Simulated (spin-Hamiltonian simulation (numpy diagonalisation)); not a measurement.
# Powder EPR of a carbon triplet at 9.5 GHz

The curve is the simulated first-derivative EPR signal of a carbon centre with spin 1 in a powder at 9.5 GHz. The parameters are chosen ones, not those of a real sample.

```
                    parameter                   value
              electron spin S                       1
              g along x, y, z  2.0038, 2.0032, 2.0030
                   D, E (MHz)                −1540, 0
   A(¹³C) along x, y, z (MHz)        29.2, 29.2, 46.2
                     isotopes     natural (1.1 % ¹³C)
    microwave frequency (GHz)                     9.5
line width, peak to peak (mT)                     1.5
```

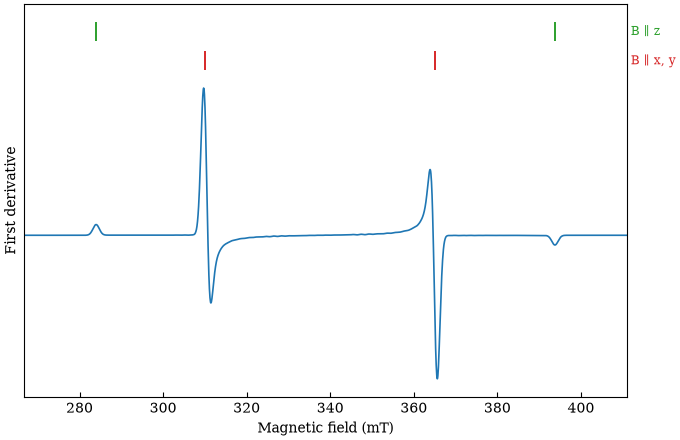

The marks above the curve show where single crystallites absorb with the field along the named axis, hyperfine splitting left out.

**How does the size of D show in the marks for a field along z?** The two marks are 109.9 mT apart. Their step is 2|D|/(g μ_B), so |D| = 1540 MHz.
